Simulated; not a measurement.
## Electronic structure of H₂Se···COS in real space

```xyz
6

Se    0.1804   -0.5404   -1.9522
H    -1.1399    0.0829   -1.8134
H     0.8400    0.7612   -1.8027
O     0.6615   -1.2265    1.9183
C     0.1052   -0.2206    1.8579
S    -0.6470    1.1434    1.7921
```

Geometry: PBE0-D4/def2-TZVP.

Method: RKS PBE0-D4/def2-TZVPPD.

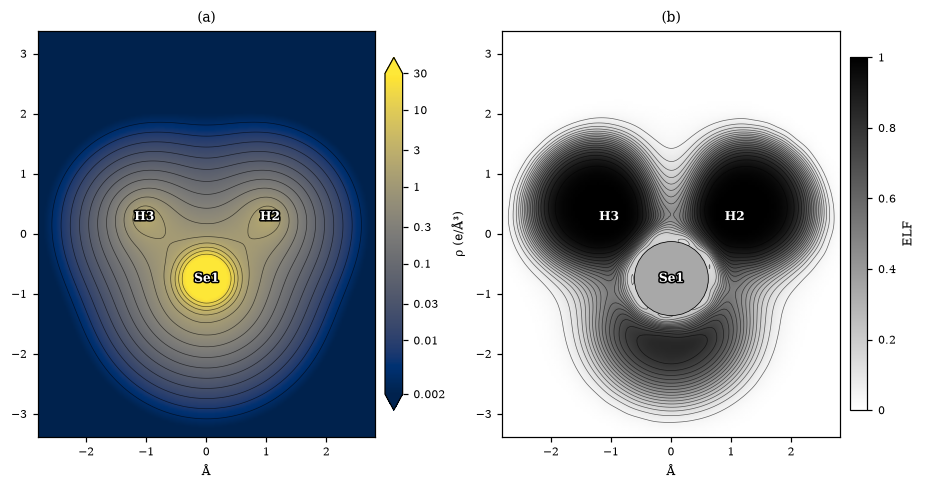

Figure 1. (a) total electron density; (b) electron localisation function on the plane of atoms H2, Se1 and H3. Grey discs cover the atomic cores in the ELF map.

Q: What does the map show?

A:
- Atoms in the plane: Se and H.
- Se–H (1.47 Å): ρ at the midpoint is about 1.4 e/Å³; the ELF climbs to about 1 towards the hydrogen, as it does in any bond to H.
- The ELF also peaks beside Se1, away from the bonds: lone-pair regions.

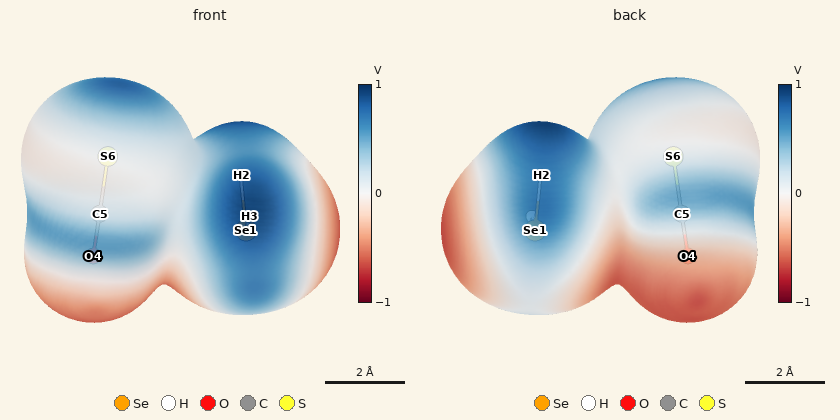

Figure 2. The molecular electrostatic potential painted on the density surface at 0.001 e/bohr³, seen from the front and from behind; the colour scale runs from red (negative) to blue (positive).

Q: Which sites attract a positive test charge, and which a negative one?

A: A positive charge is drawn to the negative regions and a negative charge to the positive ones. The most negative region (about −0.6 V) lies over Se1 and O4, the most positive (about +0.9 V) over H2 and H3.

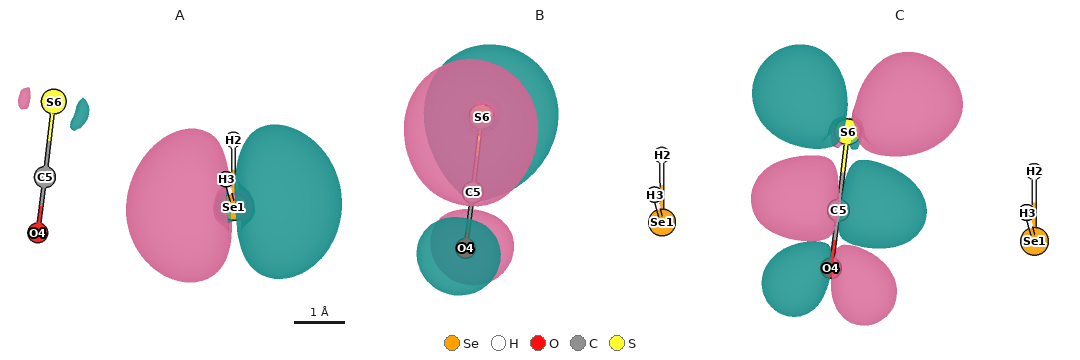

Figure 3. Three frontier orbitals at ±0.08 Å⁻³ᐟ² (teal and pink are the two phases), in no order.

Q: Order the three orbitals by energy and name them.

A: B is the HOMO−1 (−8.61 eV). It lies mainly on S6 (about 70 %), O4 (about 20 %) and C5 (about 15 %); largely a lone pair of S6. A is the HOMO (−7.18 eV). Its weight (Hirshfeld) is mainly on Se1 (about 90 %); largely a lone pair of Se1. C is the LUMO (−0.88 eV). Its weight (Hirshfeld) is mainly on S6 (about 35 %), C5 (about 35 %) and O4 (about 20 %); π-antibonding (π*) across S6–C5.

Q: What is the HOMO–LUMO gap?

A: 6.30 eV between the orbital energies.

Timing: the PBE0-D4/def2-TZVPPD run behind this (6 atoms in its input) took 4.2 s (wall time) on 4 threads of Arm Neoverse N1. Launch command: `dft run in.yaml --threads 4 --pin off --events-out ev --progress --plain --max-ram 9574MiB`. The host was shared with other jobs. The program was a development build.
